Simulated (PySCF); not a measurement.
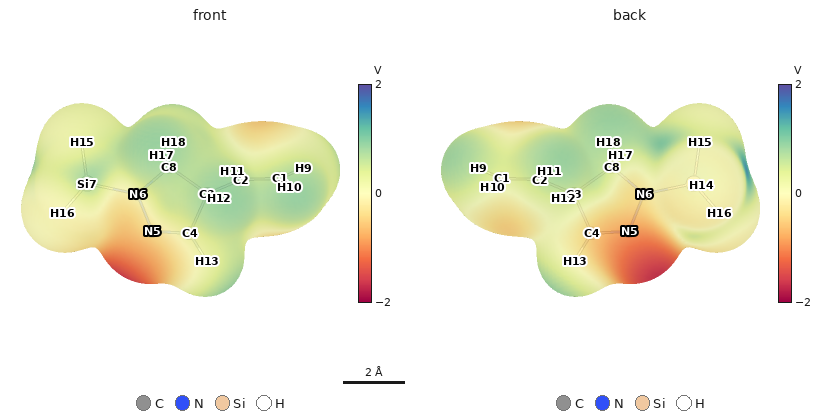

The picture shows: C₅H₁₀N₂Si. The electrostatic potential painted on the density surface at 0.002 e/bohr³, seen from the front and from behind; the colour scale runs from red (negative) to blue (positive).

Geometry: GFN2-xTB.

The calculation used PySCF, PBE0/def2-SVPD, SCF density, gas phase.

```json
{"atom": "C", "x (Å)": "-3.2227", "y (Å)": "-0.0916", "z (Å)": "0.3794"}
{"atom": "C", "x (Å)": "-1.9576", "y (Å)": "-0.4340", "z (Å)": "0.2216"}
{"atom": "C", "x (Å)": "-0.8501", "y (Å)": "0.5390", "z (Å)": "-0.0312"}
{"atom": "C", "x (Å)": "-0.2905", "y (Å)": "0.3831", "z (Å)": "-1.4360"}
{"atom": "N", "x (Å)": "0.9462", "y (Å)": "0.1041", "z (Å)": "-1.4665"}
{"atom": "N", "x (Å)": "1.4594", "y (Å)": "0.0243", "z (Å)": "-0.2264"}
{"atom": "Si", "x (Å)": "3.1197", "y (Å)": "-0.4117", "z (Å)": "-0.0137"}
{"atom": "C", "x (Å)": "0.4242", "y (Å)": "0.2626", "z (Å)": "0.7879"}
{"atom": "H", "x (Å)": "-3.9961", "y (Å)": "-0.8227", "z (Å)": "0.5409"}
{"atom": "H", "x (Å)": "-3.5377", "y (Å)": "0.9389", "z (Å)": "0.3530"}
{"atom": "H", "x (Å)": "-1.6607", "y (Å)": "-1.4747", "z (Å)": "0.2445"}
{"atom": "H", "x (Å)": "-1.2207", "y (Å)": "1.5590", "z (Å)": "0.1117"}
{"atom": "H", "x (Å)": "-0.8698", "y (Å)": "0.4907", "z (Å)": "-2.3318"}
{"atom": "H", "x (Å)": "3.3461", "y (Å)": "-1.7950", "z (Å)": "-0.4418"}
{"atom": "H", "x (Å)": "3.3373", "y (Å)": "-0.2728", "z (Å)": "1.4271"}
{"atom": "H", "x (Å)": "3.9389", "y (Å)": "0.5161", "z (Å)": "-0.7899"}
{"atom": "H", "x (Å)": "0.7101", "y (Å)": "1.1102", "z (Å)": "1.4143"}
{"atom": "H", "x (Å)": "0.3153", "y (Å)": "-0.6191", "z (Å)": "1.4253"}
```

Where is the surface potential most negative and most positive?

The most negative region (about −1.6 V) lies over N5, the most positive (about +1.3 V) over Si7. N5 is a likely acceptor of a hydrogen bond.

What dipole moment does the calculation give?

Its dipole moment is 2.03 D.

Timing: the TDDFT PBE0/def2-SVPD run behind this (18 atoms in its input) needed 47 s on one thread of Intel Xeon 6975P-C, with a peak memory of 1 GiB. The host was shared with other jobs, which can slow a run.
